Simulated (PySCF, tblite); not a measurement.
# C4H14GeN2: geometry, infrared bands and NMR shifts

Wanted: the infrared bands and NMR shifts of C4H14GeN2 (`C[NH][Ge@H]([CH3])[N](C)C`), by calculation.

Computed with tblite 0.8.0 and PySCF 2.14.0, with density-fitted response routines of our own, on a single molecule in the gas phase. Atoms count from 0, in the outputs and in this text.

## 1. The molecule as given

21 atoms, charge 0, multiplicity 1; geometry from: force field or distance geometry start.

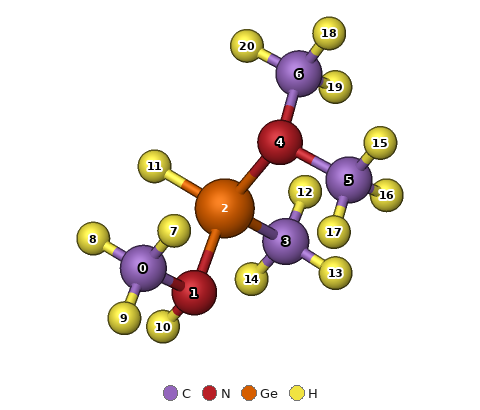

The starting geometry (carbon purple, nitrogen red, germanium orange, hydrogen yellow), atoms numbered.

## 2. Relaxing the molecule with GFN2-xTB

What the job is given:

```
{"job": {"kind": "relax", "xc": "GFN2-xTB", "basis": "xTB"}, "charge": 0, "multiplicity": 1}
C      2.614900    -0.492400     0.844400
N      1.835200     0.719000     0.531500
Ge     0.450500     0.262900    -0.615200
C     -0.498100     1.897300    -1.151900
N     -0.718300    -0.951100     0.235300
C     -1.331900    -0.309400     1.395100
C     -1.751900    -1.367000    -0.725100
H      1.973500    -1.223300     1.379200
H      3.022200    -0.946900    -0.082300
H      3.449000    -0.227600     1.517700
H      2.464500     1.365800     0.017000
H      1.026600    -0.399000    -1.888500
H     -1.336100     1.636300    -1.818600
H     -0.893100     2.397100    -0.245100
H      0.206300     2.577500    -1.660500
H     -1.975100    -1.035600     1.946600
H     -1.940900     0.574300     1.110100
H     -0.538100     0.012400     2.107100
H     -2.416700    -2.122400    -0.242400
H     -2.365200    -0.507400    -1.052800
H     -1.286300    -1.843500    -1.602300
```

The run is started by

```
$ OMP_NUM_THREADS=1 python probes_run.py task.json out
```

The driver reads the jobs from task.json and runs them one after another.

The log of the run:

```text
step      E/eV     max force
  0    -637.99853    0.871
  1    -638.07552    0.545
  2    -638.11889    0.374
  3    -638.13613    0.347
  4    -638.16243    0.383
  5    -638.17974    0.318
  6    -638.20128    0.434
  7    -638.22152    0.370
  8    -638.23958    0.275
  9    -638.25088    0.207
 10    -638.25867    0.183
 11    -638.26571    0.205
 12    -638.27289    0.197
 13    -638.27846    0.155
 14    -638.28224    0.112
 15    -638.28541    0.140
 16    -638.28859    0.134
 17    -638.29202    0.178
 18    -638.29557    0.157
 19    -638.29891    0.116
 20    -638.30226    0.131
 21    -638.30603    0.176
 22    -638.31045    0.240
 23    -638.31547    0.209
 24    -638.32060    0.185
 25    -638.32555    0.207
 26    -638.33101    0.263
 27    -638.33774    0.307
 28    -638.34492    0.219
 29    -638.35118    0.155
 30    -638.35610    0.164
 31    -638.36048    0.235
 32    -638.36468    0.205
 33    -638.36801    0.112
 34    -638.37037    0.110
 35    -638.37236    0.127
 36    -638.37426    0.135
 37    -638.37563    0.177
 38    -638.37831    0.109
 39    -638.38114    0.102
 40    -638.38280    0.130
 41    -638.38449    0.113
 42    -638.38570    0.089
 43    -638.38673    0.067
 44    -638.38758    0.067
 45    -638.38837    0.063
 46    -638.38908    0.054
 47    -638.38973    0.058
 48    -638.39026    0.056
 49    -638.39067    0.041
 50    -638.39101    0.041
 51    -638.39137    0.059
 52    -638.39175    0.065
 53    -638.39210    0.048
 54    -638.39240    0.045
 55    -638.39272    0.043
 56    -638.39312    0.059
 57    -638.39355    0.057
 58    -638.39387    0.035
 59    -638.39409    0.036
 60    -638.39432    0.052
 61    -638.39470    0.073
 62    -638.39513    0.067
 63    -638.39547    0.037
 64    -638.39571    0.035
 65    -638.39594    0.037
 66    -638.39623    0.054
 67    -638.39653    0.049
 68    -638.39675    0.036
 69    -638.39691    0.030
 70    -638.39708    0.036
 71    -638.39728    0.042
 72    -638.39744    0.035
 73    -638.39756    0.025
 74    -638.39764    0.023
 75    -638.39771    0.029
 76    -638.39779    0.032
 77    -638.39787    0.029
 78    -638.39795    0.022
 79    -638.39803    0.022
 80    -638.39812    0.023
 81    -638.39819    0.021
 82    -638.39824    0.016
 83    -638.39828    0.013
 84    -638.39832    0.016
 85    -638.39836    0.016
 86    -638.39838    0.012
 87    -638.39841    0.010
 88    -638.39844    0.011
 89    -638.39847    0.013
 90    -638.39851    0.016
 91    -638.39855    0.016
 92    -638.39861    0.013
 93    -638.39866    0.012
 94    -638.39869    0.010
 95    -638.39871    0.010
 96    -638.39873    0.010
```

Step by step: (not every step is listed)

```
step  energy from step 0 (eV)  largest force (eV/Å)
   0                   0.0000                0.8711
   1                  -0.0770                0.5451
   2                  -0.1204                0.3736
   3                  -0.1376                0.3470
   4                  -0.1639                0.3835
   5                  -0.1812                0.3180
   6                  -0.2028                0.4336
   7                  -0.2230                0.3703
   8                  -0.2411                0.2753
  16                  -0.2901                0.1336
  24                  -0.3221                0.1846
  32                  -0.3662                0.2052
  40                  -0.3843                0.1302
  48                  -0.3917                0.0558
  56                  -0.3946                0.0591
  64                  -0.3972                0.0355
  72                  -0.3989                0.0354
  80                  -0.3996                0.0228
  88                  -0.3999                0.0108
  91                  -0.4000                0.0155
  92                  -0.4001                0.0130
  93                  -0.4001                0.0116
  94                  -0.4002                0.0104
  95                  -0.4002                0.0102
  96                  -0.4002                0.0101
```

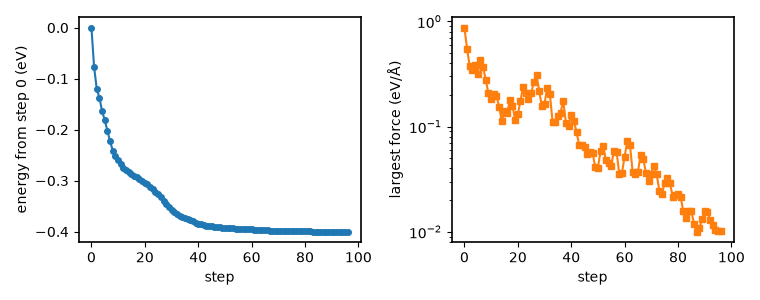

Energy and force, step by step.

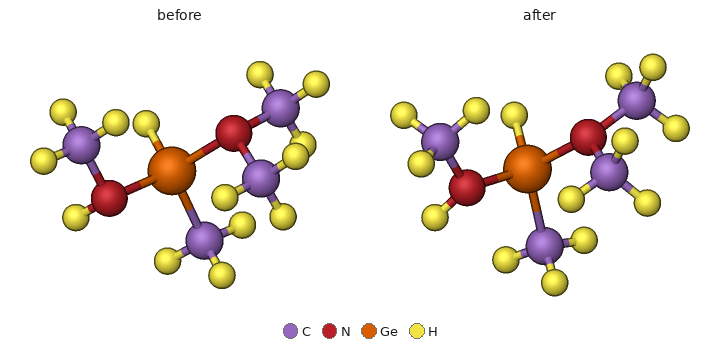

Before and after, at one scale.

Close pairs (by a distance rule), those that changed most:

```
  bond  before (Å)  after (Å)  change (Å)
Ge2–N4       1.888      1.837      -0.051
N1–Ge2       1.855      1.823      -0.032
N1–H10       1.039      1.010      -0.028
 N4–C6       1.471      1.444      -0.027
C5–H17       1.114      1.088      -0.026
Ge2–C3       1.964      1.989      +0.024
 C0–H7       1.110      1.088      -0.022
 C0–N1       1.474      1.453      -0.022
```

The end geometry stands in the next job.

## 3. Vibrational analysis with GFN2-xTB

What the job is given:

```
{"job": {"kind": "ir", "xc": "GFN2-xTB", "basis": "xTB"}, "charge": 0, "multiplicity": 1}
C      2.478611    -0.521282     0.906689
N      1.720450     0.591848     0.362437
Ge     0.356929     0.345891    -0.822802
C     -0.272923     2.168407    -1.310013
N     -0.799349    -0.751450     0.089668
C     -1.234346    -0.370203     1.413662
C     -1.811564    -1.495426    -0.621446
H      1.792847    -1.351413     1.063856
H      3.284209    -0.858811     0.245438
H      2.915136    -0.239801     1.867994
H      2.321256     1.383479     0.180039
H      0.684074    -0.502491    -2.051981
H     -1.165972     2.109734    -1.925055
H     -0.510480     2.726967    -0.408755
H      0.484657     2.714364    -1.862622
H     -1.438306    -1.264982     2.010049
H     -2.148451     0.239056     1.396237
H     -0.441068     0.198406     1.894858
H     -2.027139    -2.427331    -0.089252
H     -2.753289    -0.938121    -0.721926
H     -1.444203    -1.739898    -1.617545
```

The log of the run:

```text
mode    cm-1     km/mol
  1      52.9      0.32
  2      76.7      1.03
  3      95.1      0.05
  4     104.8      0.22
  5     121.0      0.97
  6     146.9      1.67
  7     182.1      7.19
  8     193.1      9.99
  9     234.6      0.11
 10     267.3      6.64
 11     281.0     14.44
 12     310.0      3.80
 13     326.9     16.93
 14     473.4    104.51
 15     512.2     15.47
 16     555.6     54.44
 17     587.8    177.93
 18     632.8     26.37
 19     677.8     81.46
 20     765.8    153.38
 21     790.4    118.02
 22     980.1     79.70
 23    1048.3     23.65
 24    1055.0      0.91
 25    1095.9      0.89
 26    1098.1     47.56
 27    1118.2     28.02
 28    1132.0      4.81
 29    1198.5     49.65
 30    1243.4     17.99
 31    1312.0      6.90
 32    1329.9     24.77
 33    1411.5      0.58
 34    1414.6      2.46
 35    1420.2      1.93
 36    1458.3      0.50
 37    1464.4      0.16
 38    1475.0      0.45
 39    1481.4      5.11
 40    1488.6      4.52
 41    1500.2      2.15
 42    1505.8      9.78
 43    1512.8      0.80
 44    1786.5    488.86
 45    2857.2     61.68
 46    2860.6    110.68
 47    2903.0     77.73
 48    2930.3     18.91
 49    2934.8    140.24
 50    2958.1     71.89
 51    2995.2     39.15
 52    3013.5     23.76
 53    3019.0     17.84
 54    3020.1     23.83
 55    3028.6     27.30
 56    3034.5     23.90
 57    3409.3      9.32
```

Which atoms move in the most intense modes:

```
cm⁻¹  km/mol                                  atoms
 473   104.5                      H10 41 %, N1 38 %
 588   177.9                     H11 58 %, Ge2 10 %
 678    81.5                               H11 81 %
 766   153.4            H14 37 %, H12 32 %, C3 16 %
 790   118.0  H13 37 %, H11 19 %, H12 17 %, C3 16 %
1786   488.9                               H11 98 %
2861   110.7                               H16 85 %
2935   140.2                     H15 59 %, H18 29 %
```

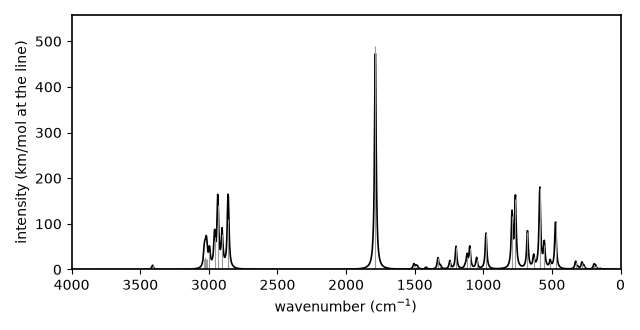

The infrared spectrum from these modes, unscaled. Lines are broadened to a width of 14 cm⁻¹ (Lorentzian).

## 4. Nuclear shieldings: PBE0/pcSseg-1

Settings changed since step 3:

```diff
@@ -1,2 +1,2 @@
-{"job": {"kind": "ir", "xc": "GFN2-xTB", "basis": "xTB"}, "charge": 0, "multiplicity": 1}
+{"job": {"kind": "nmr", "xc": "PBE0", "basis": "pcSseg-1"}, "charge": 0, "multiplicity": 1}
 C      2.478611    -0.521282     0.906689
```

With the program's defaults for keys left out, this is: GIAO PBE0/pcSseg-1 NMR shielding, non-relativistic, gas phase.

The log of the run:

```text
coarse grid: 72984 points
cycle   1  E = -2346.4153367341  dE = -2.176e-01  |g| = 9.918e-01  |ddm| = 3.979e+00
cycle   2  E = -2346.3428997206  dE =  7.244e-02  |g| = 1.130e+00  |ddm| = 1.321e+00
cycle   3  E = -2346.5189783262  dE = -1.761e-01  |g| = 1.513e-01  |ddm| = 8.776e-01
cycle   4  E = -2346.5229887747  dE = -4.010e-03  |g| = 6.276e-02  |ddm| = 1.566e-01
cycle   5  E = -2346.5237308327  dE = -7.421e-04  |g| = 8.610e-03  |ddm| = 5.536e-02
cycle   6  E = -2346.5237481431  dE = -1.731e-05  |g| = 2.617e-03  |ddm| = 1.162e-02
cycle   7  E = -2346.5237494387  dE = -1.296e-06  |g| = 1.102e-03  |ddm| = 2.979e-03
final grid: 155064 points
cycle   8  E = -2346.5237708243  dE =  2.854e-07  |g| = 1.715e-03  |ddm| = 3.050e-03
cycle   9  E = -2346.5237697923  dE =  1.032e-06  |g| = 2.801e-03  |ddm| = 3.595e-03
cycle  10  E = -2346.5237714450  dE = -1.653e-06  |g| = 1.002e-04  |ddm| = 2.274e-03
cycle  11  E = -2346.5237714475  dE = -2.423e-09  |g| = 2.235e-05  |ddm| = 1.158e-04
cycle  12  E = -2346.5237714475  dE = -6.821e-11  |g| = 3.587e-06  |ddm| = 1.582e-05
converged SCF energy = -2346.5237714475

GIAO shielding tensors (ppm)
atom      isotropic    diamagn.    paramagn.     s11        s22        s33       span
  0 C      154.264     243.726     -89.462    127.912    146.812    188.068     60.156
  1 N      243.048     325.437     -82.389    202.466    254.989    271.689     69.224
  2 Ge    1294.991    2758.858   -1463.867   1223.625   1282.813   1378.534    154.909
  3 C      190.041     253.050     -63.010    183.608    188.469    198.045     14.437
  4 N      241.706     330.816     -89.109    207.701    246.891    270.526     62.825
  5 C      147.423     247.266     -99.843    120.334    135.729    186.205     65.870
  6 C      144.605     244.657    -100.052    118.945    129.329    185.540     66.595
  7 H       28.822      31.169      -2.347     23.316     28.944     34.205     10.890
  8 H       28.983      28.580       0.403     23.312     26.398     37.240     13.929
  9 H       28.891      28.559       0.332     23.636     26.254     36.782     13.147
 10 H       32.115      34.431      -2.316     21.522     31.436     43.387     21.864
 11 H       26.583      31.477      -4.894     20.379     21.598     37.773     17.394
 12 H       31.658      30.993       0.664     26.276     29.087     39.610     13.334
 13 H       31.486      32.119      -0.633     26.463     29.394     38.602     12.140
 14 H       31.718      30.163       1.555     26.460     28.806     39.887     13.427
 15 H       29.327      30.721      -1.395     24.748     26.400     36.831     12.083
 16 H       29.487      31.248      -1.761     24.345     27.318     36.798     12.453
 17 H       28.228      32.581      -4.354     22.351     28.567     33.765     11.414
 18 H       29.019      29.395      -0.377     24.044     26.261     36.751     12.707
 19 H       29.294      29.762      -0.468     24.070     27.258     36.554     12.484
 20 H       28.822      30.661      -1.839     23.781     27.151     35.533     11.751
```

Run time: 70 s. Hardware: 1 thread of Intel Xeon at 2.70GHz, shared host; peak memory 1 GiB.

The references, computed at this level on geometries of the same kind, shield at (ppm): 1H TMS 31.72, 13C TMS 186.9, 15N NH3 267.7, 73Ge GeMe4 1331. Their shielding less the atom's gives the shift. The references are single molecules in the gas phase, so shifts against H2O, NH3, PH3, H3PO4 or CFCl3 are not on the usual liquid scales and can be off by tens of ppm. Atoms listed in one row are averaged.

```
                       atoms                               environment  σ (ppm)  δ (ppm)
                      C5, C6                 methyl carbon bonded to N    146.0     40.9
                          C0                 methyl carbon bonded to N    154.3     32.7
                          C3                methyl carbon bonded to Ge    190.0     -3.1
                         H11  hydrogen on a germanium bonded to C, 2 N    26.58     5.13
                  H7, H8, H9   hydrogen on a methyl carbon bonded to N    28.90     2.82
H15, H16, H17, H18, H19, H20   hydrogen on a methyl carbon bonded to N    29.03     2.69
               H12, H13, H14  hydrogen on a methyl carbon bonded to Ge    31.62     0.10
                         H10    hydrogen on a nitrogen bonded to C, Ge    32.12    -0.40
                          N4                nitrogen bonded to 2 C, Ge    241.7     26.0
                          N1               nitrogen bonded to C, Ge, H    243.0     24.7
                         Ge2             germanium bonded to C, 2 N, H     1295       36
```

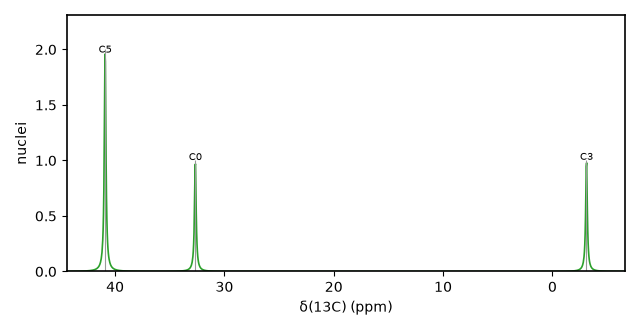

13C lines at the computed shifts, without couplings. Lines are broadened to a width of 0.18 ppm (Lorentzian).

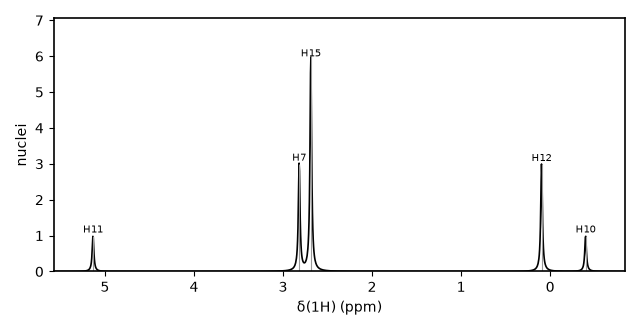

1H lines at the computed shifts, without couplings. Lines are broadened to a width of 0.02 ppm (Lorentzian).

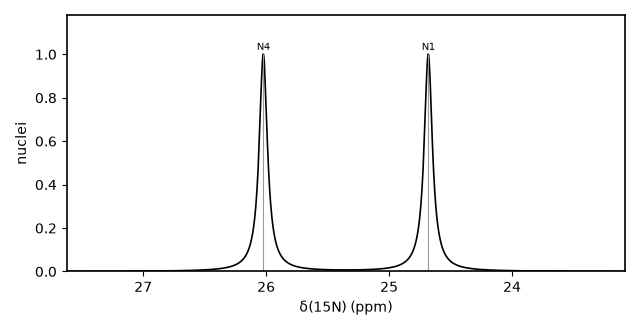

15N lines at the computed shifts, without couplings. Lines are broadened to a width of 0.08 ppm (Lorentzian).

The run also stored atomic charges by several schemes (e):

```
 atoms  Mulliken    IAO  Hirshfeld  ESP fit
    C0     -0.09  -0.30      -0.08    -0.02
    N1     -0.76  -0.65      -0.25    -0.76
   Ge2      0.97   0.98       0.44     0.81
    C3     -0.56  -0.70      -0.21    -0.76
    N4     -0.87  -0.47      -0.18    -0.16
C5, C6     -0.07  -0.30      -0.08    -0.33
```

ESP fit charges:

C0 -0.02; N1 -0.76; Ge2 0.81; C3 -0.76; N4 -0.16; C5 -0.17; C6 -0.49; H7 0.03; H8 0.04; H9 0.08; H10 0.35; H11 -0.16; H12 0.19; H13 0.19; H14 0.18; H15 0.08; H16 0.06; H17 0.08; H18 0.15; H19 0.15; H20 0.15

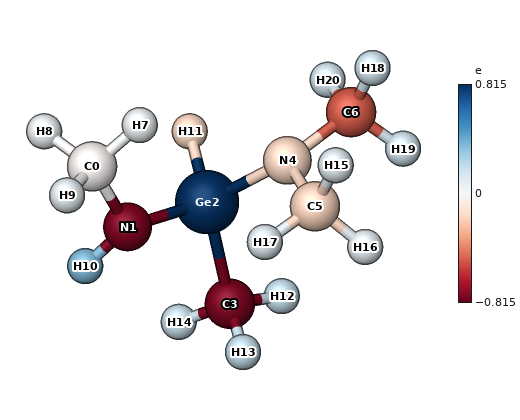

ESP fit charges, as colours on the atoms.

Mayer bond orders: C0–N1 0.97, N1–Ge2 0.88, Ge2–C3 0.98, Ge2–N4 0.82, N4–C5 0.96, N4–C6 0.98.

## 5. What came out

| quantity | value |
| --- | --- |
| strongest single infrared mode (GFN2-xTB) | 1786 cm⁻¹, 489 km/mol |
| zero-point energy (GFN2-xTB) | 109.9 kcal/mol |
| 13C shifts against TMS (PBE0/pcSseg-1, means over atoms taken as alike) | 40.9, 32.7, -3.1 ppm |
| 1H shifts against TMS (PBE0/pcSseg-1, means over atoms taken as alike) | 5.13, 2.82, 2.69, 0.10, -0.40 ppm |
| 15N shifts against NH3 (PBE0/pcSseg-1) | 26.0, 24.7 ppm |
| 73Ge shifts against GeMe4 (PBE0/pcSseg-1) | 36 ppm |

**Reading.** Relaxing lowered the energy by 0.400 eV in 96 steps; the close pair that moved most is Ge2–N4, from 1.888 to 1.837 Å. All 57 modes are real, so the xTB geometry is a minimum. The strongest single mode, at 1786 cm⁻¹, moves mainly H11. GFN2-xTB is a fitted tight-binding method: band positions and strengths are rough. Its intensities can rank the bands wrongly. At PBE0/pcSseg-1: Shielding is most anisotropic at Ge2 (span 155 ppm, paramagnetic term -1464 ppm). Spin-orbit coupling is left out, which matters for shieldings and couplings at and beside the heavy atoms.
